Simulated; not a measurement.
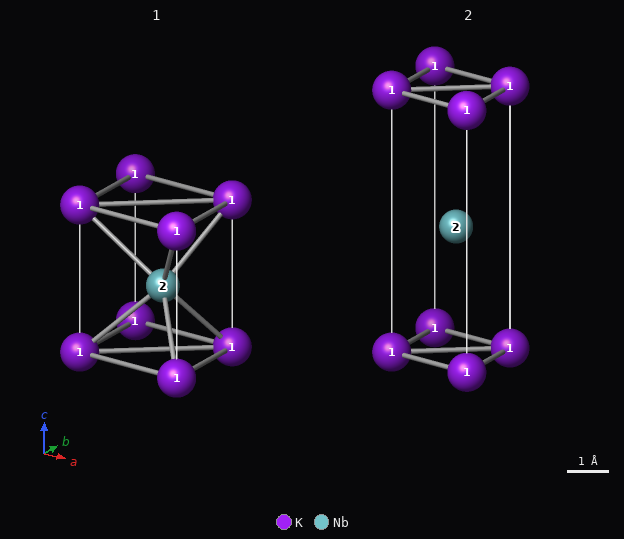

Two geometries of a crystal of KNb (built on the tungsten carbide_187 type) (coarse preliminary run), drawn at one scale. One is the start of a relaxation, the other its converged end. A ball-and-stick model of the cell of the calculation, seen slightly off an axis.

Method: DFT PBE, scalar-relativistic, plane waves, PAW. (plane-wave cutoff 420 eV; k-point mesh 6 × 6 × 6; occupations gaussian; smearing width 0.1 eV; no spin polarisation; cell and atoms relaxed; force threshold 0.04 eV/Å; at most 70 steps)

Q: Which geometry has the lower energy?

A: Structure 2 is the relaxed one. Case: tungsten carbide type (P-6m2, No. 187). The atoms keep their places relative to the cell (all moves are under 0.005 Å). The volume changes by +7.0 %, with a = b 3.829 → 2.968 Å (−22.5 %), c 3.735 → 6.652 Å (+78.1 %). Some distances before and after: Nb2–Nb2 3.829 → 2.968 Å, K1–K1 3.829 → 2.968 Å, K1–Nb2 2.894 → 3.741 Å. The space group stays P-6m2 (No. 187). Over 19 accepted moves (23 points after the start) the energy falls by 1743 meV per atom. All forces vanish by symmetry, so only the cell relaxes. Pressure: 7.40 GPa at the start and 0.00 GPa at the end. The line search rejected the trial step at point 11 of the run. The SCF was repeated 3 times at an unchanged geometry on a basis and grid sized afresh for the cell, which shifted the energy by 199 meV per atom at most. Cost: 48 s on 1 thread of Intel(R) Xeon(R) Platinum 8488C (Sapphire Rapids), with other jobs on the host, peak memory 0.36 GiB.
